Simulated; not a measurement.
## BiB (built on the sites of a database entry of InAs): heat capacity C_V against temperature, fitted and tested on a withheld row

The structure was built from a prototype and need not be the compound's stable phase.

System: BiB (built on the sites of a database entry of InAs), 1 B and 1 Bi in the cell, space group F-43m. Cell as run: a = 3.858, b = 3.858, c = 3.858 Å, angles 60.0, 60.0, 60.0°, 2 atoms. From the study “BiB (built on the sites of a database entry of InAs): phonons and vibrational spectra”.

Method: DFT PBEsol, scalar-relativistic, plane waves, PAW. Settings shared by all rows: cutoff 420 eV, 12×12×12 k-mesh, 4×4×4 q-mesh, fixed occupations. The program's warnings: phonon interpolation lacks quadrupole term. Without the field, the optical modes at Γ form one degenerate level at 530 cm⁻¹. With the macroscopic field of the longitudinal modes the top of the zone-centre spectrum lies at 539 cm⁻¹, against 530 cm⁻¹ without it. The tensors are the static, non-resonant ones, while 532 nm light (2.33 eV) lies above the computed gap.

Harmonic thermodynamic functions per atom, from the density of states. Interpolated from a 4×4×4 q mesh.

The table, with one value held back:

```
temperature (K)  heat capacity C_V (J/mol-atom/K)
              0                              0.00
             50                              6.89
            100                             10.94
            200                             16.30
            300                             19.85
            400                             21.73
            500                             22.77
            600                             23.38
            700                                 ?
            800                             24.04
            900                             24.22
           1000                             24.35
```

Fit the rows given and predict the heat capacity C_V at temperature = 700 K.

**Law.** At high temperature the harmonic heat capacity approaches 3R as C_V = 3R (1 − Θ²/20T² + b/T⁴), a parabola in 1/T², with Θ the second-moment Debye temperature. Only rows above 0.85 × 3R are used. In symbols, C_V = c0 + c1 w + c2 w², w = 10⁴/T², with heat capacity C_V in J/mol-atom/K.

**Fit.** Least squares on 6 rows gives c0 = 24.9312, c1 = -59.2429 and c2 = 128.508.

```
temperature (K)         w  computed     fit  computed − fit
            400    0.0625     21.73  21.731          -0.001
            500      0.04     22.77  22.767           0.003
            600  0.027778     23.38  23.385          -0.005
            800  0.015625     24.04  24.037           0.003
            900  0.012346     24.22  24.219           0.001
           1000      0.01     24.35  24.352          -0.002
```

The intercept, 24.93, stands against 3R = 24.94 J/(mol K). From the linear term, Θ = √(−20 × 10⁴ c1 / c0) = 689 K.

**Prediction.** At temperature = 700 K, w = 0.020408, so the law predicts 23.776 J/mol-atom/K. The computed value is 23.78 J/mol-atom/K, within one unit of its last digit of the prediction. The row lies between fitted rows, so this is an interpolation. The miss is of the size of the rounding of the printed values.

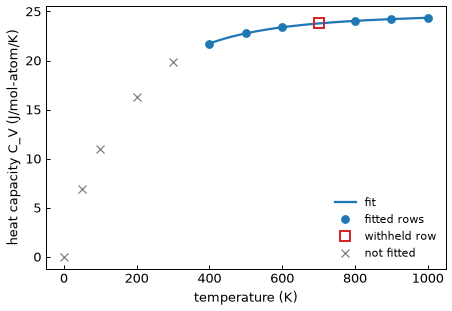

The rows, the fitted law and the withheld row.

Cost of the run (DFPT phonons, PBEsol, BiB, 2 atoms, k-mesh 12×12×12, cutoff 420 eV, q-mesh 4×4×4): 3 min of wall time on 4 threads of Arm Neoverse V2, shared host.

[Logs are printed without paths, hosts, clocks, repeated set-up lines and the standing remarks that a program may print on its own settings, such as how far it seeks lower states.]

[Hosts, paths, dates, database ids (printed as entryN), source tags and the programs' standing remarks are cut or masked in the printed files.]
